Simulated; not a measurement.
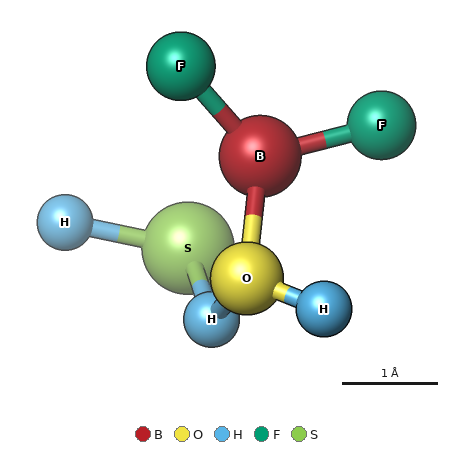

**Figure 1.** The structure as given in the input (ball-and-stick view, seen at a tilt).

# Molecular dynamics of BH$_{3}$SOF$_{2}$ (part 1 of 5)

- system: BH$_{3}$SOF$_{2}$
- method: RHF/def2-SVP

It belongs to a series of runs on one base structure; here: dynamics from the highest image of the converged band.

**Input file**
```yaml
crystal:
  periodic: [false, false, false]
  atoms:
    - { symbol: B, position_ang: [0.118386, 0.234305, 0.27453] }
    - { symbol: O, position_ang: [-0.340789, -0.181137, 1.632147] }
    - { symbol: H, position_ang: [-1.119109, -0.727155, 1.63021] }
    - { symbol: F, position_ang: [1.387099, -0.049045, 0.021976] }
    - { symbol: F, position_ang: [-0.786667, -0.041855, -0.663582] }
    - { symbol: S, position_ang: [-0.078783, 2.291859, 0.863749] }
    - { symbol: H, position_ang: [1.164899, 2.466125, 1.31994] }
    - { symbol: H, position_ang: [-0.452735, 1.035201, 1.811731] }
basis:
  gaussian: { orbitals: def2-SVP }
hamiltonian:
  xc: hf
md:
  timestep: 0.5
  n_steps: 200
  ensemble: nve
  temperature: 300.0
  initial_velocities: maxwell_boltzmann
  seed: 7243
```

Machine: 1 thread of Arm Neoverse V2, 24 GiB of memory available, shared host.

Run as:
```bash
dft run input.yaml --threads 1 --pin off --max-ram 2048MiB --backend cpu --events-out ev --progress --plain --runs-dir out
```

**The program's output**
```
Engine: dft, aarch64-unknown-linux-gnu
Functional definition: HF
  exchange = exact_x
  correlation = 0
924 factors; integrals over basis functions are off by at most 3.8e-4 eV
mean field evaluation 1: about -18975.5916 eV, gradient 3.9e1 eV
mean field evaluation 2: about -18975.7512 eV, gradient 3.9e1 eV
mean field evaluation 4: about -18978.7110 eV, gradient 2.7e0 eV
mean field evaluation 8: about -18978.7492 eV, gradient 2.2e-1 eV
mean field -18978.74937573 eV, -697.4561752999 hartree, gradient 4.2e-5 eV, S^2 0.000000; 0 other end points of the search recorded, 0 dependent functions left out
the calculation of the forces begins
reference -18978.74937573 eV, -697.4561752999 hartree; 25, 25 occupied and 64, 64 virtual orbitals, 924 factors
md step     0: t =     0.00 fs  T =   300.0 K  F+E_penalty+E_count = -18978.74937573 eV  E_kin = 0.232668 eV  conserved = -18978.51670774 eV  (36 SCF iters)
these checks for a lower state are left out or cut short: starts, cluster_reference, orbital_swaps, neighbouring_geometries, increment
924 factors; integrals over basis functions are off by at most 3.8e-4 eV
mean field evaluation 16: about -18978.7430 eV, gradient 1.4e-3 eV
mean field -18978.74301364 eV, -697.4559414972 hartree, gradient 5.4e-6 eV, S^2 0.000000; 0 other end points of the search recorded, 0 dependent functions left out
the calculation of the forces begins
reference -18978.74301364 eV, -697.4559414972 hartree; 25, 25 occupied and 64, 64 virtual orbitals, 924 factors
md step     1: t =     0.50 fs  T =   292.0 K  F+E_penalty+E_count = -18978.74301364 eV  E_kin = 0.226436 eV  conserved = -18978.51657779 eV  (38 SCF iters)
[... from here on the SCF iterations and repeated set-up lines of each step are left out, up to the last step ...]
md step     2: t =     1.00 fs  T =   270.6 K  F+E_penalty+E_count = -18978.72602284 eV  E_kin = 0.209895 eV  conserved = -18978.51612802 eV  (38 SCF iters)
md step     3: t =     1.50 fs  T =   244.8 K  F+E_penalty+E_count = -18978.70546001 eV  E_kin = 0.189855 eV  conserved = -18978.51560523 eV  (38 SCF iters)
md step     4: t =     2.00 fs  T =   224.4 K  F+E_penalty+E_count = -18978.68935602 eV  E_kin = 0.174013 eV  conserved = -18978.51534325 eV  (38 SCF iters)
md step     5: t =     2.50 fs  T =   214.4 K  F+E_penalty+E_count = -18978.68174938 eV  E_kin = 0.166269 eV  conserved = -18978.51548071 eV  (38 SCF iters)
md step     6: t =     3.00 fs  T =   212.5 K  F+E_penalty+E_count = -18978.68063870 eV  E_kin = 0.164799 eV  conserved = -18978.51583991 eV  (38 SCF iters)
md step     7: t =     3.50 fs  T =   212.0 K  F+E_penalty+E_count = -18978.68056368 eV  E_kin = 0.164452 eV  conserved = -18978.51611119 eV  (38 SCF iters)
md step     8: t =     4.00 fs  T =   207.7 K  F+E_penalty+E_count = -18978.67722622 eV  E_kin = 0.161114 eV  conserved = -18978.51611194 eV  (37 SCF iters)
md step     9: t =     4.50 fs  T =   199.3 K  F+E_penalty+E_count = -18978.67039257 eV  E_kin = 0.154531 eV  conserved = -18978.51586183 eV  (38 SCF iters)
md step    10: t =     5.00 fs  T =   191.2 K  F+E_penalty+E_count = -18978.66376559 eV  E_kin = 0.148266 eV  conserved = -18978.51549925 eV  (38 SCF iters)
md step    11: t =     5.50 fs  T =   190.5 K  F+E_penalty+E_count = -18978.66293823 eV  E_kin = 0.147762 eV  conserved = -18978.51517596 eV  (38 SCF iters)
md step    12: t =     6.00 fs  T =   203.7 K  F+E_penalty+E_count = -18978.67301681 eV  E_kin = 0.158011 eV  conserved = -18978.51500564 eV  (38 SCF iters)
md step    13: t =     6.50 fs  T =   234.3 K  F+E_penalty+E_count = -18978.69680086 eV  E_kin = 0.181745 eV  conserved = -18978.51505620 eV  (38 SCF iters)
md step    14: t =     7.00 fs  T =   281.6 K  F+E_penalty+E_count = -18978.73374164 eV  E_kin = 0.218388 eV  conserved = -18978.51535355 eV  (38 SCF iters)
md step    15: t =     7.50 fs  T =   340.1 K  F+E_penalty+E_count = -18978.77966374 eV  E_kin = 0.263782 eV  conserved = -18978.51588140 eV  (37 SCF iters)
md step    16: t =     8.00 fs  T =   400.6 K  F+E_penalty+E_count = -18978.82725383 eV  E_kin = 0.310682 eV  conserved = -18978.51657170 eV  (37 SCF iters)
md step    17: t =     8.50 fs  T =   451.5 K  F+E_penalty+E_count = -18978.86741096 eV  E_kin = 0.350127 eV  conserved = -18978.51728439 eV  (37 SCF iters)
md step    18: t =     9.00 fs  T =   482.1 K  F+E_penalty+E_count = -18978.89167365 eV  E_kin = 0.373906 eV  conserved = -18978.51776764 eV  (37 SCF iters)
md step    19: t =     9.50 fs  T =   488.0 K  F+E_penalty+E_count = -18978.89613804 eV  E_kin = 0.378502 eV  conserved = -18978.51763557 eV  (59 SCF iters)
md step    20: t =    10.00 fs  T =   477.4 K  F+E_penalty+E_count = -18978.88679071 eV  E_kin = 0.370219 eV  conserved = -18978.51657174 eV  (37 SCF iters)
md step    21: t =    10.50 fs  T =   474.3 K  F+E_penalty+E_count = -18978.88279612 eV  E_kin = 0.367834 eV  conserved = -18978.51496192 eV  (38 SCF iters)
md step    22: t =    11.00 fs  T =   509.3 K  F+E_penalty+E_count = -18978.90918651 eV  E_kin = 0.394957 eV  conserved = -18978.51422914 eV  (38 SCF iters)
md step    23: t =    11.50 fs  T =   594.0 K  F+E_penalty+E_count = -18978.97621394 eV  E_kin = 0.460697 eV  conserved = -18978.51551737 eV  (37 SCF iters)
md step    24: t =    12.00 fs  T =   704.4 K  F+E_penalty+E_count = -18979.06428936 eV  E_kin = 0.546312 eV  conserved = -18978.51797749 eV  (37 SCF iters)
md step    25: t =    12.50 fs  T =   795.3 K  F+E_penalty+E_count = -18979.13642470 eV  E_kin = 0.616784 eV  conserved = -18978.51964100 eV  (37 SCF iters)
md step    26: t =    13.00 fs  T =   833.9 K  F+E_penalty+E_count = -18979.16634500 eV  E_kin = 0.646766 eV  conserved = -18978.51957852 eV  (36 SCF iters)
md step    27: t =    13.50 fs  T =   818.5 K  F+E_penalty+E_count = -18979.15305984 eV  E_kin = 0.634786 eV  conserved = -18978.51827427 eV  (37 SCF iters)
md step    28: t =    14.00 fs  T =   771.6 K  F+E_penalty+E_count = -18979.11503533 eV  E_kin = 0.598388 eV  conserved = -18978.51664775 eV  (37 SCF iters)
md step    29: t =    14.50 fs  T =   723.9 K  F+E_penalty+E_count = -18979.07676059 eV  E_kin = 0.561413 eV  conserved = -18978.51534730 eV  (38 SCF iters)
md step    30: t =    15.00 fs  T =   701.2 K  F+E_penalty+E_count = -18979.05843665 eV  E_kin = 0.543789 eV  conserved = -18978.51464815 eV  (38 SCF iters)
md step    31: t =    15.50 fs  T =   717.6 K  F+E_penalty+E_count = -18979.07116456 eV  E_kin = 0.556577 eV  conserved = -18978.51458731 eV  (38 SCF iters)
md step    32: t =    16.00 fs  T =   774.8 K  F+E_penalty+E_count = -18979.11599906 eV  E_kin = 0.600898 eV  conserved = -18978.51510137 eV  (37 SCF iters)
md step    33: t =    16.50 fs  T =   862.3 K  F+E_penalty+E_count = -18979.18485060 eV  E_kin = 0.668739 eV  conserved = -18978.51611124 eV  (38 SCF iters)
md step    34: t =    17.00 fs  T =   959.8 K  F+E_penalty+E_count = -18979.26193026 eV  E_kin = 0.744392 eV  conserved = -18978.51753822 eV  (37 SCF iters)
md step    35: t =    17.50 fs  T =  1039.8 K  F+E_penalty+E_count = -18979.32558903 eV  E_kin = 0.806426 eV  conserved = -18978.51916315 eV  (37 SCF iters)
md step    36: t =    18.00 fs  T =  1073.4 K  F+E_penalty+E_count = -18979.35275698 eV  E_kin = 0.832481 eV  conserved = -18978.52027618 eV  (37 SCF iters)
md step    37: t =    18.50 fs  T =  1045.8 K  F+E_penalty+E_count = -18979.33064131 eV  E_kin = 0.811068 eV  conserved = -18978.51957319 eV  (37 SCF iters)
md step    38: t =    19.00 fs  T =   978.2 K  F+E_penalty+E_count = -18979.27515207 eV  E_kin = 0.758676 eV  conserved = -18978.51647653 eV  (37 SCF iters)
md step    39: t =    19.50 fs  T =   931.1 K  F+E_penalty+E_count = -18979.23550475 eV  E_kin = 0.722153 eV  conserved = -18978.51335206 eV  (37 SCF iters)
md step    40: t =    20.00 fs  T =   959.0 K  F+E_penalty+E_count = -18979.25766113 eV  E_kin = 0.743782 eV  conserved = -18978.51387949 eV  (37 SCF iters)
md step    41: t =    20.50 fs  T =  1052.3 K  F+E_penalty+E_count = -18979.33373397 eV  E_kin = 0.816110 eV  conserved = -18978.51762397 eV  (36 SCF iters)
md step    42: t =    21.00 fs  T =  1144.4 K  F+E_penalty+E_count = -18979.40812949 eV  E_kin = 0.887553 eV  conserved = -18978.52057681 eV  (37 SCF iters)
md step    43: t =    21.50 fs  T =  1176.9 K  F+E_penalty+E_count = -18979.43344400 eV  E_kin = 0.912755 eV  conserved = -18978.52068895 eV  (37 SCF iters)
md step    44: t =    22.00 fs  T =  1139.9 K  F+E_penalty+E_count = -18979.40300755 eV  E_kin = 0.884098 eV  conserved = -18978.51890979 eV  (37 SCF iters)
md step    45: t =    22.50 fs  T =  1062.0 K  F+E_penalty+E_count = -18979.34045854 eV  E_kin = 0.823644 eV  conserved = -18978.51681452 eV  (36 SCF iters)
md step    46: t =    23.00 fs  T =   981.9 K  F+E_penalty+E_count = -18979.27677525 eV  E_kin = 0.761496 eV  conserved = -18978.51527950 eV  (38 SCF iters)
md step    47: t =    23.50 fs  T =   930.0 K  F+E_penalty+E_count = -18979.23580241 eV  E_kin = 0.721272 eV  conserved = -18978.51453024 eV  (38 SCF iters)
md step    48: t =    24.00 fs  T =   921.9 K  F+E_penalty+E_count = -18979.22954715 eV  E_kin = 0.715024 eV  conserved = -18978.51452324 eV  (38 SCF iters)
md step    49: t =    24.50 fs  T =   958.0 K  F+E_penalty+E_count = -18979.25817136 eV  E_kin = 0.742973 eV  conserved = -18978.51519853 eV  (38 SCF iters)
md step    50: t =    25.00 fs  T =  1024.2 K  F+E_penalty+E_count = -18979.31085743 eV  E_kin = 0.794311 eV  conserved = -18978.51654649 eV  (37 SCF iters)
md step    51: t =    25.50 fs  T =  1093.5 K  F+E_penalty+E_count = -18979.36654778 eV  E_kin = 0.848105 eV  conserved = -18978.51844318 eV  (60 SCF iters)
md step    52: t =    26.00 fs  T =  1130.7 K  F+E_penalty+E_count = -18979.39716067 eV  E_kin = 0.876961 eV  conserved = -18978.52019920 eV  (37 SCF iters)
md step    53: t =    26.50 fs  T =  1108.0 K  F+E_penalty+E_count = -18979.37956656 eV  E_kin = 0.859340 eV  conserved = -18978.52022664 eV  (37 SCF iters)
md step    54: t =    27.00 fs  T =  1033.9 K  F+E_penalty+E_count = -18979.31904817 eV  E_kin = 0.801852 eV  conserved = -18978.51719590 eV  (37 SCF iters)
md step    55: t =    27.50 fs  T =   969.3 K  F+E_penalty+E_count = -18979.26476483 eV  E_kin = 0.751737 eV  conserved = -18978.51302819 eV  (38 SCF iters)
md step    56: t =    28.00 fs  T =   986.9 K  F+E_penalty+E_count = -18979.27796054 eV  E_kin = 0.765418 eV  conserved = -18978.51254218 eV  (38 SCF iters)
md step    57: t =    28.50 fs  T =  1094.1 K  F+E_penalty+E_count = -18979.36517733 eV  E_kin = 0.848539 eV  conserved = -18978.51663800 eV  (37 SCF iters)
md step    58: t =    29.00 fs  T =  1219.6 K  F+E_penalty+E_count = -18979.46655516 eV  E_kin = 0.945880 eV  conserved = -18978.52067530 eV  (37 SCF iters)
md step    59: t =    29.50 fs  T =  1286.7 K  F+E_penalty+E_count = -18979.51931059 eV  E_kin = 0.997905 eV  conserved = -18978.52140522 eV  (37 SCF iters)
md step    60: t =    30.00 fs  T =  1273.2 K  F+E_penalty+E_count = -18979.50700369 eV  E_kin = 0.987432 eV  conserved = -18978.51957150 eV  (37 SCF iters)
md step    61: t =    30.50 fs  T =  1207.2 K  F+E_penalty+E_count = -18979.45336935 eV  E_kin = 0.936269 eV  conserved = -18978.51710040 eV  (37 SCF iters)
md step    62: t =    31.00 fs  T =  1134.2 K  F+E_penalty+E_count = -18979.39479088 eV  E_kin = 0.879615 eV  conserved = -18978.51517585 eV  (37 SCF iters)
md step    63: t =    31.50 fs  T =  1092.1 K  F+E_penalty+E_count = -18979.36113402 eV  E_kin = 0.846968 eV  conserved = -18978.51416587 eV  (38 SCF iters)
md step    64: t =    32.00 fs  T =  1101.8 K  F+E_penalty+E_count = -18979.36858954 eV  E_kin = 0.854511 eV  conserved = -18978.51407851 eV  (38 SCF iters)
md step    65: t =    32.50 fs  T =  1165.4 K  F+E_penalty+E_count = -18979.41867252 eV  E_kin = 0.903810 eV  conserved = -18978.51486267 eV  (38 SCF iters)
md step    66: t =    33.00 fs  T =  1266.7 K  F+E_penalty+E_count = -18979.49886838 eV  E_kin = 0.982388 eV  conserved = -18978.51648069 eV  (38 SCF iters)
md step    67: t =    33.50 fs  T =  1373.2 K  F+E_penalty+E_count = -18979.58377168 eV  E_kin = 1.065011 eV  conserved = -18978.51876031 eV  (37 SCF iters)
md step    68: t =    34.00 fs  T =  1441.6 K  F+E_penalty+E_count = -18979.63903813 eV  E_kin = 1.118039 eV  conserved = -18978.52099904 eV  (36 SCF iters)
md step    69: t =    34.50 fs  T =  1434.0 K  F+E_penalty+E_count = -18979.63377705 eV  E_kin = 1.112179 eV  conserved = -18978.52159770 eV  (37 SCF iters)
md step    70: t =    35.00 fs  T =  1348.8 K  F+E_penalty+E_count = -18979.56497048 eV  E_kin = 1.046087 eV  conserved = -18978.51888347 eV  (37 SCF iters)
md step    71: t =    35.50 fs  T =  1244.0 K  F+E_penalty+E_count = -18979.47878725 eV  E_kin = 0.964761 eV  conserved = -18978.51402649 eV  (37 SCF iters)
md step    72: t =    36.00 fs  T =  1207.5 K  F+E_penalty+E_count = -18979.44848740 eV  E_kin = 0.936481 eV  conserved = -18978.51200637 eV  (38 SCF iters)
md step    73: t =    36.50 fs  T =  1274.1 K  F+E_penalty+E_count = -18979.50346211 eV  E_kin = 0.988146 eV  conserved = -18978.51531621 eV  (38 SCF iters)
md step    74: t =    37.00 fs  T =  1387.0 K  F+E_penalty+E_count = -18979.59561618 eV  E_kin = 1.075717 eV  conserved = -18978.51989960 eV  (36 SCF iters)
md step    75: t =    37.50 fs  T =  1460.8 K  F+E_penalty+E_count = -18979.65444273 eV  E_kin = 1.132945 eV  conserved = -18978.52149805 eV  (36 SCF iters)
md step    76: t =    38.00 fs  T =  1456.6 K  F+E_penalty+E_count = -18979.64976764 eV  E_kin = 1.129661 eV  conserved = -18978.52010677 eV  (36 SCF iters)
md step    77: t =    38.50 fs  T =  1392.0 K  F+E_penalty+E_count = -18979.59721853 eV  E_kin = 1.079550 eV  conserved = -18978.51766869 eV  (36 SCF iters)
md step    78: t =    39.00 fs  T =  1310.1 K  F+E_penalty+E_count = -18979.53160943 eV  E_kin = 1.016024 eV  conserved = -18978.51558565 eV  (37 SCF iters)
md step    79: t =    39.50 fs  T =  1251.2 K  F+E_penalty+E_count = -18979.48473701 eV  E_kin = 0.970379 eV  conserved = -18978.51435775 eV  (37 SCF iters)
md step    80: t =    40.00 fs  T =  1240.4 K  F+E_penalty+E_count = -18979.47602090 eV  E_kin = 0.961984 eV  conserved = -18978.51403649 eV  (37 SCF iters)
md step    81: t =    40.50 fs  T =  1284.2 K  F+E_penalty+E_count = -18979.51059488 eV  E_kin = 0.996005 eV  conserved = -18978.51458990 eV  (37 SCF iters)
md step    82: t =    41.00 fs  T =  1371.2 K  F+E_penalty+E_count = -18979.57948185 eV  E_kin = 1.063462 eV  conserved = -18978.51602011 eV  (37 SCF iters)
md step    83: t =    41.50 fs  T =  1472.2 K  F+E_penalty+E_count = -18979.66002981 eV  E_kin = 1.141796 eV  conserved = -18978.51823353 eV  (36 SCF iters)
md step    84: t =    42.00 fs  T =  1544.7 K  F+E_penalty+E_count = -18979.71866472 eV  E_kin = 1.198037 eV  conserved = -18978.52062770 eV  (60 SCF iters)
md step    85: t =    42.50 fs  T =  1547.7 K  F+E_penalty+E_count = -18979.72195232 eV  E_kin = 1.200338 eV  conserved = -18978.52161402 eV  (36 SCF iters)
md step    86: t =    43.00 fs  T =  1472.6 K  F+E_penalty+E_count = -18979.66129747 eV  E_kin = 1.142067 eV  conserved = -18978.51923015 eV  (36 SCF iters)
md step    87: t =    43.50 fs  T =  1372.6 K  F+E_penalty+E_count = -18979.57870539 eV  E_kin = 1.064513 eV  conserved = -18978.51419207 eV  (36 SCF iters)
md step    88: t =    44.00 fs  T =  1339.5 K  F+E_penalty+E_count = -18979.55052937 eV  E_kin = 1.038871 eV  conserved = -18978.51165811 eV  (38 SCF iters)
md step    89: t =    44.50 fs  T =  1416.2 K  F+E_penalty+E_count = -18979.61327063 eV  E_kin = 1.098322 eV  conserved = -18978.51494833 eV  (38 SCF iters)
md step    90: t =    45.00 fs  T =  1545.9 K  F+E_penalty+E_count = -18979.71901495 eV  E_kin = 1.198955 eV  conserved = -18978.52005996 eV  (36 SCF iters)
md step    91: t =    45.50 fs  T =  1634.2 K  F+E_penalty+E_count = -18979.78954442 eV  E_kin = 1.267439 eV  conserved = -18978.52210545 eV  (36 SCF iters)
md step    92: t =    46.00 fs  T =  1633.3 K  F+E_penalty+E_count = -18979.78756313 eV  E_kin = 1.266739 eV  conserved = -18978.52082436 eV  (37 SCF iters)
md step    93: t =    46.50 fs  T =  1557.8 K  F+E_penalty+E_count = -18979.72644604 eV  E_kin = 1.208173 eV  conserved = -18978.51827304 eV  (37 SCF iters)
md step    94: t =    47.00 fs  T =  1452.5 K  F+E_penalty+E_count = -18979.64244612 eV  E_kin = 1.126465 eV  conserved = -18978.51598081 eV  (37 SCF iters)
md step    95: t =    47.50 fs  T =  1361.7 K  F+E_penalty+E_count = -18979.57056945 eV  E_kin = 1.056058 eV  conserved = -18978.51451121 eV  (37 SCF iters)
md step    96: t =    48.00 fs  T =  1315.4 K  F+E_penalty+E_count = -18979.53409105 eV  E_kin = 1.020133 eV  conserved = -18978.51395762 eV  (38 SCF iters)
md step    97: t =    48.50 fs  T =  1324.9 K  F+E_penalty+E_count = -18979.54188388 eV  E_kin = 1.027555 eV  conserved = -18978.51432877 eV  (38 SCF iters)
md step    98: t =    49.00 fs  T =  1382.5 K  F+E_penalty+E_count = -18979.58789620 eV  E_kin = 1.072242 eV  conserved = -18978.51565453 eV  (38 SCF iters)
md step    99: t =    49.50 fs  T =  1461.2 K  F+E_penalty+E_count = -18979.65109308 eV  E_kin = 1.133251 eV  conserved = -18978.51784235 eV  (38 SCF iters)
md step   100: t =    50.00 fs  T =  1518.6 K  F+E_penalty+E_count = -18979.69806338 eV  E_kin = 1.177776 eV  conserved = -18978.52028787 eV  (37 SCF iters)
md step   101: t =    50.50 fs  T =  1511.7 K  F+E_penalty+E_count = -18979.69391125 eV  E_kin = 1.172451 eV  conserved = -18978.52145988 eV  (36 SCF iters)
md step   102: t =    51.00 fs  T =  1426.8 K  F+E_penalty+E_count = -18979.62606441 eV  E_kin = 1.106598 eV  conserved = -18978.51946657 eV  (37 SCF iters)
md step   103: t =    51.50 fs  T =  1308.6 K  F+E_penalty+E_count = -18979.52963686 eV  E_kin = 1.014887 eV  conserved = -18978.51475022 eV  (38 SCF iters)
md step   104: t =    52.00 fs  T =  1243.1 K  F+E_penalty+E_count = -18979.47595707 eV  E_kin = 0.964092 eV  conserved = -18978.51186495 eV  (38 SCF iters)
md step   105: t =    52.50 fs  T =  1279.8 K  F+E_penalty+E_count = -18979.50683058 eV  E_kin = 0.992585 eV  conserved = -18978.51424579 eV  (37 SCF iters)
md step   106: t =    53.00 fs  T =  1378.6 K  F+E_penalty+E_count = -18979.58802443 eV  E_kin = 1.069206 eV  conserved = -18978.51881806 eV  (36 SCF iters)
md step   107: t =    53.50 fs  T =  1456.3 K  F+E_penalty+E_count = -18979.65047321 eV  E_kin = 1.129480 eV  conserved = -18978.52099365 eV  (37 SCF iters)
md step   108: t =    54.00 fs  T =  1464.9 K  F+E_penalty+E_count = -18979.65622860 eV  E_kin = 1.136126 eV  conserved = -18978.52010246 eV  (36 SCF iters)
md step   109: t =    54.50 fs  T =  1412.4 K  F+E_penalty+E_count = -18979.61329302 eV  E_kin = 1.095418 eV  conserved = -18978.51787521 eV  (37 SCF iters)
md step   110: t =    55.00 fs  T =  1337.2 K  F+E_penalty+E_count = -18979.55289728 eV  E_kin = 1.037116 eV  conserved = -18978.51578123 eV  (36 SCF iters)
md step   111: t =    55.50 fs  T =  1279.5 K  F+E_penalty+E_count = -18979.50674571 eV  E_kin = 0.992311 eV  conserved = -18978.51443475 eV  (38 SCF iters)
md step   112: t =    56.00 fs  T =  1266.3 K  F+E_penalty+E_count = -18979.49607784 eV  E_kin = 0.982119 eV  conserved = -18978.51395873 eV  (38 SCF iters)
md step   113: t =    56.50 fs  T =  1307.7 K  F+E_penalty+E_count = -18979.52856381 eV  E_kin = 1.014207 eV  conserved = -18978.51435647 eV  (38 SCF iters)
```

The run behind this (8 atoms in its input) took 3.8 min on one thread of Arm Neoverse V2. The machine was shared with other jobs. The program was a development build.
